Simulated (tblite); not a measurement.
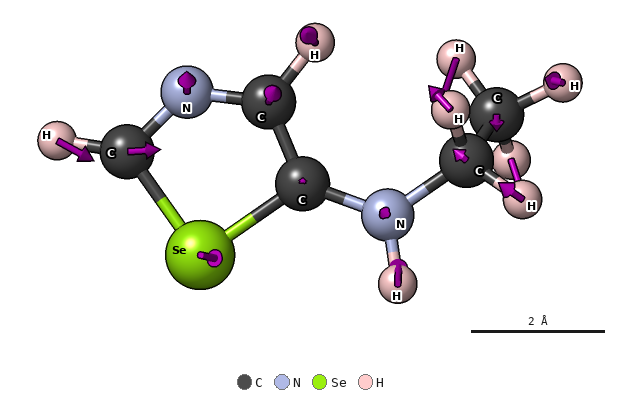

A relaxation of C$_{5}$H$_{8}$N$_{2}$Se. The starting structure is drawn; purple arrows show the displacements, 2 times their true length. The two geometries are superimposed by the best rigid fit.

Style: ball-and-stick. Shown at a tilt.

Theory: GFN2-xTB geometry optimisation, gas phase (tblite). 

Question: Which element moves most?

Answer: Hydrogen: up to 0.52 Å, against 0.34 Å for selenium.

Question: What happened in the run?

Answer: The atom that moves furthest after the best rigid fit is an H atom (0.52 Å). By element the largest moves are H 0.52 Å, Se 0.34 Å, C 0.30 Å, N 0.26 Å. Some distances before and after: C–N 1.271 → 1.350 Å, C–H 1.143 → 1.075 Å, H–N 1.066 → 1.011 Å, C–H 1.132 → 1.093 Å. Among the angles between lasting bonds that change: N–C–Se 98.3° → 114.6°, Se–C–H 135.3° → 121.1°, C–N–C 128.4° → 115.2°. Over 97 geometry steps the energy falls by 32.0 kcal/mol.

Run time: the GFN2-xTB geometry optimisation behind this (16 atoms in its input) needed 1.9 s (wall time) on one thread of Intel Xeon at 2.5 GHz, with a peak memory of 0.18 GiB. The host was shared with other jobs.
